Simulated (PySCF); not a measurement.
# C₄H₅F: core binding energies at several levels of theory

Aim: compute the core binding energies of C₄H₅F (`C=C=CCF`) at several levels, and see how far they spread and what each costs.

Computed with PySCF 2.14.0, with density-fitted response routines of our own, on a single molecule in the gas phase. Atoms count from 0, in the outputs and in this text.

### 1 The molecule as given

10 atoms, charge 0, multiplicity 1; geometry from: GFN2-xTB. The atoms were then displaced at random by about 0.01 Å, so the start is not that level's minimum.

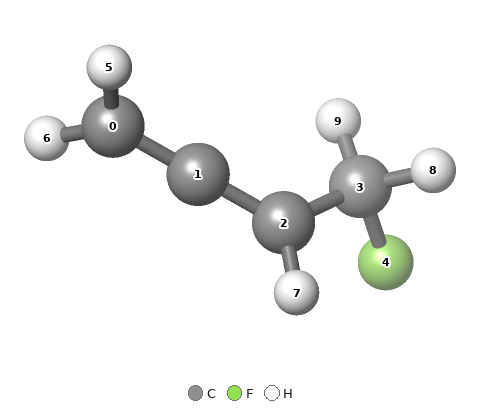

The starting geometry (carbon grey, fluorine green, hydrogen white), atoms numbered.

### 2 Optimising the geometry at PBE0-D3(BJ)/def2-SVP

The job: settings as JSON, then the geometry in Å.

```
{"job": {"xc": "PBE0", "basis": "def2-SVP", "d3": "d3bj", "grid": 1, "shake": 0.01, "kind": "geom"}, "charge": 0, "multiplicity": 1}
C      2.088280     0.364960    -0.071880
C      0.874450    -0.109180    -0.200190
C     -0.338700    -0.584500    -0.342470
C     -1.511580     0.084740     0.213710
F     -2.247440    -0.796720     1.011610
H      2.478190     1.067810    -0.812600
H      2.710080     0.138850     0.760600
H     -0.473450    -1.513360    -0.852400
H     -2.233860     0.376830    -0.568690
H     -1.295540     0.949640     0.841260
```

The run is started by

```bash
$ OMP_NUM_THREADS=1 python probes_run.py task.json out
```

One launch serves the whole session: the jobs run in the order shown.

The program printed:

```text
step   0  E = -254.72635356  max force = 0.038642
step   1  E = -254.72984505  max force = 0.009104
step   2  E = -254.73001172  max force = 0.001924
step   3  E = -254.73003028  max force = 0.000594
step   4  E = -254.73003456  max force = 0.000474
step   5  E = -254.73003443  max force = 0.000292
optimisation converged
```

Run time: 15 s. Hardware: 1 thread of Arm Neoverse V1, shared host; peak memory 0.38 GiB.

Relaxation path:

```
step  energy from step 0 (eV)  largest force component (eV/Å)
   0                   0.0000                          1.9871
   1                  -0.0950                          0.4681
   2                  -0.0995                          0.0989
   3                  -0.1000                          0.0305
   4                  -0.1002                          0.0244
   5                  -0.1002                          0.0150
```

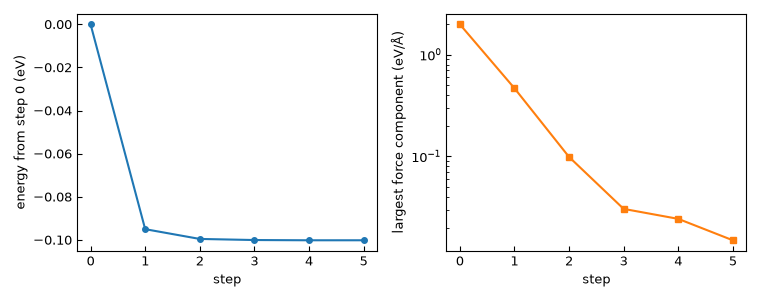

Energy and largest force along the relaxation.

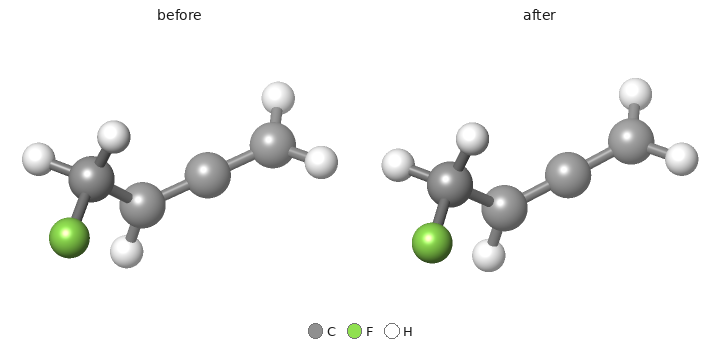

The geometry before (left) and after (right).

Close pairs (by a distance rule), those that changed most:

```
 bond  before (Å)  after (Å)  change (Å)
C2–C3       1.460      1.496      +0.036
C0–H6       1.063      1.095      +0.032
C2–H7       1.068      1.098      +0.029
C3–F4       1.398      1.374      -0.024
C3–H9       1.090      1.102      +0.012
C0–C1       1.309      1.307      -0.002
C0–H5       1.093      1.095      +0.002
C3–H8       1.104      1.105      +0.001
```

The final coordinates are the input of the step that follows.

```
                         at the end point                 value
  point group (found at 0.08 Å tolerance)                    C1
rotational constants (GHz, main isotopes)  21.956, 2.229, 2.214
                        dipole moment (D)                  1.82
```

### 3 Core-electron binding energies: SCAN, X2C

The job: settings as JSON, then the geometry in Å.

```
{"job": {"kind": "xps"}, "charge": 0, "multiplicity": 1}
C      2.048710     0.499518    -0.016687
C      0.862956    -0.040316    -0.120171
C     -0.331718    -0.567108    -0.226994
C     -1.572602     0.062273     0.323306
F     -2.234283    -0.816460     1.146978
H      2.422234     1.202009    -0.769297
H      2.706347     0.261292     0.826100
H     -0.456228    -1.517244    -0.762229
H     -2.258310     0.333524    -0.499649
H     -1.327532     0.975445     0.889364
```

Method: delta-SCF UKS SCAN, pcX-2 on the ionised atom, pcseg-1 elsewhere, spin-free X2C.

The program printed:

```text
ground state, core basis on atom 0 (C), 126 functions
  cycle   1  E = -255.15873313  |g| = 4.95e-01
  cycle   2  E = -255.12049581  |g| = 7.00e-01
  cycle   3  E = -255.20739157  |g| = 1.08e-01
  cycle   4  E = -255.20961966  |g| = 3.22e-02
  cycle   5  E = -255.20980808  |g| = 1.81e-02
  cycle   6  E = -255.20989780  |g| = 3.51e-03
  cycle   7  E = -255.20989937  |g| = 6.02e-04
  cycle   8  E = -255.20990034  |g| = 2.79e-04
  E(ground) = -255.21277787 Eh
hole in C 1s of atom 0
  cycle   1  E = -243.94637846  |g| = 1.50e+00
  cycle   2  E = -242.31738362  |g| = 2.20e+00
  cycle   3  E = -244.15839171  |g| = 8.34e-01
  cycle   4  E = -244.44600000  |g| = 4.04e-01
  cycle   5  E = -244.51030992  |g| = 1.66e-01
  cycle   6  E = -244.52056246  |g| = 6.11e-02
  cycle   7  E = -244.52223846  |g| = 2.06e-02
  cycle   8  E = -244.52245080  |g| = 6.79e-03
  cycle   9  E = -244.52251160  |g| = 3.60e-03
  cycle  10  E = -244.52254550  |g| = 2.90e-03
  cycle  11  E = -244.52257451  |g| = 2.04e-03
  cycle  12  E = -244.52259828  |g| = 1.44e-03
  cycle  13  E = -244.52261769  |g| = 7.10e-04
  cycle  14  E = -244.52262006  |g| = 3.00e-04
  E(ion) = -244.52544002 Eh   <S^2> = 0.7930   hole on atom = 1.000   binding energy = 290.817 eV
ground state, core basis on atom 1 (C), 126 functions
  cycle   1  E = -255.21160221  |g| = 6.21e-02
  cycle   2  E = -255.21093537  |g| = 5.85e-02
  cycle   3  E = -255.21143871  |g| = 3.81e-02
  cycle   4  E = -255.21181324  |g| = 5.52e-03
  cycle   5  E = -255.21182291  |g| = 9.77e-04
  cycle   6  E = -255.21182345  |g| = 2.84e-04
  E(ground) = -255.21573237 Eh
hole in C 1s of atom 1
  cycle   1  E = -243.93418888  |g| = 1.51e+00
  cycle   2  E = -241.80306779  |g| = 2.57e+00
  cycle   3  E = -244.31699602  |g| = 7.23e-01
  cycle   4  E = -244.45081016  |g| = 4.38e-01
  cycle   5  E = -244.51074813  |g| = 1.54e-01
  cycle   6  E = -244.52099320  |g| = 4.58e-02
  cycle   7  E = -244.52214914  |g| = 2.73e-02
  cycle   8  E = -244.52271739  |g| = 1.10e-02
  cycle   9  E = -244.52300306  |g| = 7.56e-03
  cycle  10  E = -244.52324932  |g| = 5.79e-03
  cycle  11  E = -244.52332223  |g| = 2.91e-03
  cycle  12  E = -244.52335112  |g| = 1.35e-03
  cycle  13  E = -244.52335405  |g| = 4.74e-04
  E(ion) = -244.52650009 Eh   <S^2> = 0.8922   hole on atom = 1.000   binding energy = 290.869 eV
ground state, core basis on atom 2 (C), 126 functions
  cycle   1  E = -255.21110378  |g| = 6.22e-02
  cycle   2  E = -255.21043240  |g| = 5.82e-02
  cycle   3  E = -255.21093240  |g| = 3.82e-02
  cycle   4  E = -255.21131241  |g| = 4.69e-03
  cycle   5  E = -255.21131785  |g| = 8.46e-04
  cycle   6  E = -255.21131754  |g| = 3.77e-04
  E(ground) = -255.21459585 Eh
hole in C 1s of atom 2
  cycle   1  E = -243.94487932  |g| = 1.51e+00
  cycle   2  E = -242.88159891  |g| = 2.02e+00
  cycle   3  E = -244.33200876  |g| = 5.96e-01
  cycle   4  E = -244.43581457  |g| = 3.88e-01
  cycle   5  E = -244.51361465  |g| = 1.24e-01
  cycle   6  E = -244.52017415  |g| = 3.82e-02
  cycle   7  E = -244.52097357  |g| = 1.06e-02
  cycle   8  E = -244.52104990  |g| = 6.75e-03
  cycle   9  E = -244.52109816  |g| = 3.98e-03
  cycle  10  E = -244.52113296  |g| = 3.11e-03
  cycle  11  E = -244.52117685  |g| = 2.43e-03
  cycle  12  E = -244.52122833  |g| = 1.63e-03
  cycle  13  E = -244.52125059  |g| = 9.35e-04
  cycle  14  E = -244.52125612  |g| = 3.68e-04
  E(ion) = -244.52420919 Eh   <S^2> = 0.7990   hole on atom = 1.000   binding energy = 290.900 eV
ground state, core basis on atom 3 (C), 126 functions
  cycle   1  E = -255.21265516  |g| = 5.93e-02
  cycle   2  E = -255.21243535  |g| = 3.70e-02
  cycle   3  E = -255.21238191  |g| = 3.85e-02
  cycle   4  E = -255.21275357  |g| = 6.93e-03
  cycle   5  E = -255.21276402  |g| = 9.69e-04
  cycle   6  E = -255.21276405  |g| = 3.99e-04
  E(ground) = -255.21478488 Eh
hole in C 1s of atom 3
  cycle   1  E = -243.88269953  |g| = 1.50e+00
  cycle   2  E = -240.84990406  |g| = 2.54e+00
  cycle   3  E = -241.39324926  |g| = 2.41e+00
  cycle   4  E = -244.35420321  |g| = 4.26e-01
  cycle   5  E = -244.39641756  |g| = 3.24e-01
  cycle   6  E = -244.43233481  |g| = 8.05e-02
  cycle   7  E = -244.43521319  |g| = 4.33e-02
  cycle   8  E = -244.43612808  |g| = 9.58e-03
  cycle   9  E = -244.43616327  |g| = 7.04e-03
  cycle  10  E = -244.43619413  |g| = 3.33e-03
  cycle  11  E = -244.43620702  |g| = 1.33e-03
  cycle  12  E = -244.43621378  |g| = 9.07e-04
  cycle  13  E = -244.43621772  |g| = 6.65e-04
  cycle  14  E = -244.43622260  |g| = 3.58e-04
  E(ion) = -244.43882706 Eh   <S^2> = 0.7758   hole on atom = 1.000   binding energy = 293.229 eV
ground state, core basis on atom 4 (F), 126 functions
  cycle   1  E = -255.25442344  |g| = 1.16e-01
  cycle   2  E = -255.25416176  |g| = 5.44e-02
  cycle   3  E = -255.25407213  |g| = 6.12e-02
  cycle   4  E = -255.25458281  |g| = 4.47e-03
  cycle   5  E = -255.25458803  |g| = 6.46e-04
  cycle   6  E = -255.25458722  |g| = 3.21e-04
  E(ground) = -255.25911560 Eh
hole in F 1s of atom 4
  cycle   1  E = -228.91565181  |g| = 2.58e+00
  cycle   2  E = -227.99669366  |g| = 2.45e+00
  cycle   3  E = -229.26980644  |g| = 9.58e-01
  cycle   4  E = -229.66459201  |g| = 5.06e-01
  cycle   5  E = -229.78786122  |g| = 1.89e-01
  cycle   6  E = -229.80561241  |g| = 7.53e-02
  cycle   7  E = -229.80800119  |g| = 3.39e-02
  cycle   8  E = -229.80861869  |g| = 5.47e-03
  cycle   9  E = -229.80863376  |g| = 1.30e-03
  cycle  10  E = -229.80863510  |g| = 4.99e-04
  E(ion) = -229.81903518 Eh   <S^2> = 0.7575   hole on atom = 1.000   binding energy = 692.260 eV
```

It took 23 s on 1 thread of Arm Neoverse V1, shared host; peak memory 0.47 GiB.

Binding energies by hole, beside the orbital energy of the ground state; the difference holds orbital relaxation and, for a density functional, its self-interaction error:

```
     hole  stands for                                environment          ΔSCF (eV)  −ε (eV)   ⟨S²⟩
C1s on C0          C0  terminal carbon of a cumulated C=C=C unit             290.82    274.1  0.793
C1s on C1          C1                central carbon of an allene  290.87 (doubtful)    274.5  0.892
C1s on C2          C2  terminal carbon of a cumulated C=C=C unit             290.90    274.2  0.799
C1s on C3          C3                allylic sp3 CH2 bonded to F             293.23    276.0  0.776
F1s on F4          F4                  fluorine on an sp3 carbon             692.26    666.3  0.757
```

Doubtful: the ion did not converge, its hole moved, or its ⟨S²⟩ is well above 0.75.

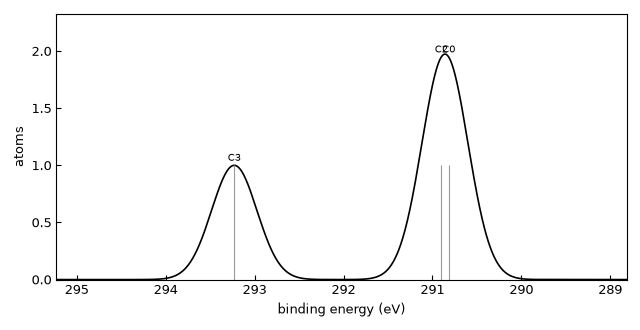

The C1s photoelectron lines, weighted by the number of atoms. Only 3 of the 4 C atoms are covered by sound results. Lines are broadened to a width of 0.60 eV (Gaussian).

### 4 Core-electron binding energies: B3LYP, X2C

Same as in step 3 but for these lines:

```diff
@@ -1,2 +1,2 @@
-{"job": {"kind": "xps"}, "charge": 0, "multiplicity": 1}
+{"job": {"kind": "xps", "xc": "B3LYP"}, "charge": 0, "multiplicity": 1}
 C      2.048710     0.499518    -0.016687
```

Level: delta-SCF UKS B3LYP, pcX-2 on the ionised atom, pcseg-1 elsewhere, spin-free X2C.

The program printed:

```text
ground state, core basis on atom 0 (C), 126 functions
  cycle   1  E = -255.28079283  |g| = 4.70e-01
  cycle   2  E = -255.25094179  |g| = 6.52e-01
  cycle   3  E = -255.32340692  |g| = 7.66e-02
  cycle   4  E = -255.32457228  |g| = 2.97e-02
  cycle   5  E = -255.32477829  |g| = 1.21e-02
  cycle   6  E = -255.32481379  |g| = 2.52e-03
  cycle   7  E = -255.32481460  |g| = 3.58e-04
  E(ground) = -255.32447170 Eh
hole in C 1s of atom 0
  cycle   1  E = -244.06429148  |g| = 1.51e+00
  cycle   2  E = -243.28284981  |g| = 1.85e+00
  cycle   3  E = -244.50973232  |g| = 4.83e-01
  cycle   4  E = -244.57119429  |g| = 3.42e-01
  cycle   5  E = -244.62941950  |g| = 7.44e-02
  cycle   6  E = -244.63173008  |g| = 2.01e-02
  cycle   7  E = -244.63193749  |g| = 4.36e-03
  cycle   8  E = -244.63194948  |g| = 2.85e-03
  cycle   9  E = -244.63195684  |g| = 1.09e-03
  cycle  10  E = -244.63195960  |g| = 6.92e-04
  cycle  11  E = -244.63196017  |g| = 1.98e-04
  E(ion) = -244.63164774 Eh   <S^2> = 0.7662   hole on atom = 1.000   binding energy = 290.967 eV
ground state, core basis on atom 1 (C), 126 functions
  cycle   1  E = -255.32711721  |g| = 4.49e-02
  cycle   2  E = -255.32692030  |g| = 3.44e-02
  cycle   3  E = -255.32707276  |g| = 2.40e-02
  cycle   4  E = -255.32721505  |g| = 1.75e-03
  cycle   5  E = -255.32721530  |g| = 1.57e-04
  E(ground) = -255.32697499 Eh
hole in C 1s of atom 1
  cycle   1  E = -244.05416780  |g| = 1.52e+00
  cycle   2  E = -243.17325461  |g| = 1.98e+00
  cycle   3  E = -244.56310042  |g| = 3.97e-01
  cycle   4  E = -244.61795091  |g| = 1.83e-01
  cycle   5  E = -244.63040737  |g| = 5.14e-02
  cycle   6  E = -244.63145628  |g| = 1.70e-02
  cycle   7  E = -244.63164595  |g| = 5.57e-03
  cycle   8  E = -244.63172103  |g| = 4.42e-03
  cycle   9  E = -244.63175842  |g| = 2.35e-03
  cycle  10  E = -244.63177588  |g| = 7.54e-04
  cycle  11  E = -244.63177658  |g| = 2.91e-04
  E(ion) = -244.63160394 Eh   <S^2> = 0.7937   hole on atom = 1.000   binding energy = 291.036 eV
ground state, core basis on atom 2 (C), 126 functions
  cycle   1  E = -255.32600088  |g| = 4.43e-02
  cycle   2  E = -255.32583672  |g| = 3.18e-02
  cycle   3  E = -255.32593525  |g| = 2.41e-02
  cycle   4  E = -255.32608136  |g| = 2.30e-03
  cycle   5  E = -255.32608288  |g| = 2.95e-04
  E(ground) = -255.32580393 Eh
hole in C 1s of atom 2
  cycle   1  E = -244.06358136  |g| = 1.52e+00
  cycle   2  E = -243.26123536  |g| = 1.91e+00
  cycle   3  E = -244.53300216  |g| = 4.45e-01
  cycle   4  E = -244.58883809  |g| = 2.84e-01
  cycle   5  E = -244.62875613  |g| = 7.40e-02
  cycle   6  E = -244.63107159  |g| = 1.91e-02
  cycle   7  E = -244.63127745  |g| = 4.73e-03
  cycle   8  E = -244.63129325  |g| = 2.62e-03
  cycle   9  E = -244.63130109  |g| = 1.25e-03
  cycle  10  E = -244.63130369  |g| = 6.98e-04
  cycle  11  E = -244.63130443  |g| = 2.21e-04
  E(ion) = -244.63104335 Eh   <S^2> = 0.7669   hole on atom = 1.000   binding energy = 291.019 eV
ground state, core basis on atom 3 (C), 126 functions
  cycle   1  E = -255.32715884  |g| = 4.66e-02
  cycle   2  E = -255.32707540  |g| = 3.31e-02
  cycle   3  E = -255.32721786  |g| = 1.78e-02
  cycle   4  E = -255.32726822  |g| = 3.06e-03
  cycle   5  E = -255.32727003  |g| = 3.52e-04
  E(ground) = -255.32683513 Eh
hole in C 1s of atom 3
  cycle   1  E = -244.00069796  |g| = 1.51e+00
  cycle   2  E = -241.99279482  |g| = 2.39e+00
  cycle   3  E = -244.29073395  |g| = 7.04e-01
  cycle   4  E = -244.48872306  |g| = 3.80e-01
  cycle   5  E = -244.54423463  |g| = 8.75e-02
  cycle   6  E = -244.54725184  |g| = 2.73e-02
  cycle   7  E = -244.54761819  |g| = 8.67e-03
  cycle   8  E = -244.54764858  |g| = 4.11e-03
  cycle   9  E = -244.54766157  |g| = 1.23e-03
  cycle  10  E = -244.54766403  |g| = 1.12e-03
  cycle  11  E = -244.54766540  |g| = 4.31e-04
  E(ion) = -244.54722564 Eh   <S^2> = 0.7613   hole on atom = 1.000   binding energy = 293.328 eV
ground state, core basis on atom 4 (F), 126 functions
  cycle   1  E = -255.37510611  |g| = 8.28e-02
  cycle   2  E = -255.37490313  |g| = 4.99e-02
  cycle   3  E = -255.37503846  |g| = 3.91e-02
  cycle   4  E = -255.37525196  |g| = 2.37e-03
  cycle   5  E = -255.37525263  |g| = 7.85e-04
  cycle   6  E = -255.37525401  |g| = 7.45e-05
  E(ground) = -255.37480526 Eh
hole in F 1s of atom 4
  cycle   1  E = -229.04606685  |g| = 2.60e+00
  cycle   2  E = -228.66656530  |g| = 2.30e+00
  cycle   3  E = -229.78473157  |g| = 5.69e-01
  cycle   4  E = -229.86805369  |g| = 3.77e-01
  cycle   5  E = -229.94301075  |g| = 7.97e-02
  cycle   6  E = -229.94560800  |g| = 3.61e-02
  cycle   7  E = -229.94620449  |g| = 5.44e-03
  cycle   8  E = -229.94621451  |g| = 3.20e-03
  cycle   9  E = -229.94622054  |g| = 4.54e-04
  E(ion) = -229.94578645 Eh   <S^2> = 0.7552   hole on atom = 1.000   binding energy = 691.959 eV
```

Run time: 23 s. Hardware: 1 thread of Arm Neoverse V1, shared host; peak memory 0.52 GiB.

Binding energies by hole, beside the orbital energy of the ground state; the difference holds orbital relaxation and, for a density functional, its self-interaction error:

```
     hole  stands for                                environment  ΔSCF (eV)  −ε (eV)   ⟨S²⟩
C1s on C0          C0  terminal carbon of a cumulated C=C=C unit     290.97    277.5  0.766
C1s on C1          C1                central carbon of an allene     291.04    277.8  0.794
C1s on C2          C2  terminal carbon of a cumulated C=C=C unit     291.02    277.6  0.767
C1s on C3          C3                allylic sp3 CH2 bonded to F     293.33    279.3  0.761
F1s on F4          F4                  fluorine on an sp3 carbon     691.96    671.8  0.755
```

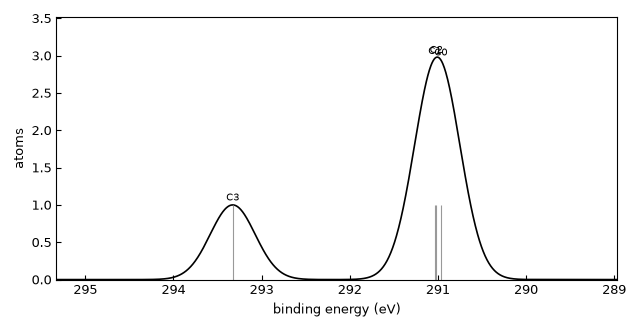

The C1s photoelectron lines, weighted by the number of atoms. Lines are broadened to a width of 0.60 eV (Gaussian).

(Continued in part 2 of 4.)
